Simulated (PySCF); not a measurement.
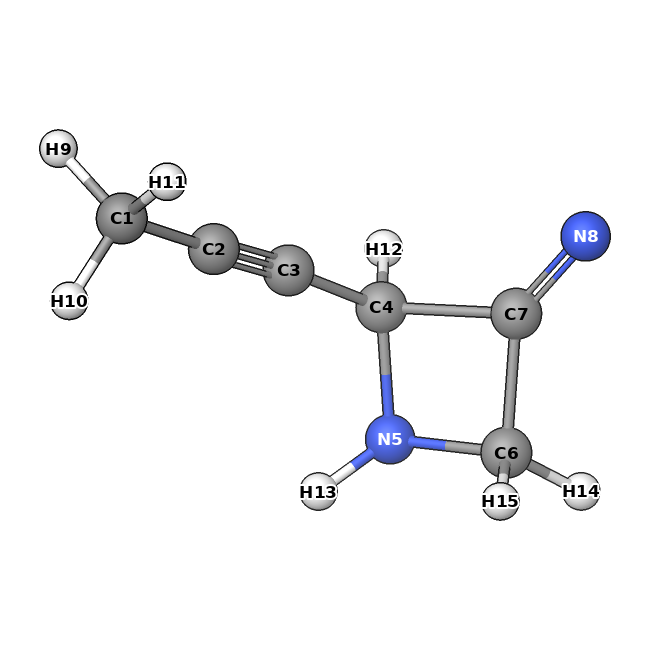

State: neutral, doublet. The computed structure is the end point of a GFN2-xTB optimisation. No frequency run is at hand to confirm it as a minimum. Properties computed with UKS B3LYP, pcH-1 on C H N, non-relativistic (PySCF 2.14.0).

Give the isotropic hyperfine couplings (Fermi-contact term alone) of C1, C2, C3, C4, N5, C6, C7, N8, H9, H10, H11, H12, H13, H14, H15.

```
atom  isotope  a_iso (MHz)
  C1      13C         −2.5
  C2      13C          5.9
  C3      13C        −14.6
  C4      13C        148.8
  N5      14N         −1.8
  C6      13C        133.4
  C7      13C        −79.3
  N8      14N         18.4
  H9       1H          6.4
 H10       1H          1.3
 H11       1H          9.9
 H12       1H        −11.8
 H13       1H          0.2
 H14       1H         −8.6
 H15       1H         −9.1
```

The PySCF run behind this (15 atoms in its input) took 68 s of wall time on one thread of Arm Neoverse V2, with a peak memory of 0.97 GiB. The host was shared, so the time is rough.
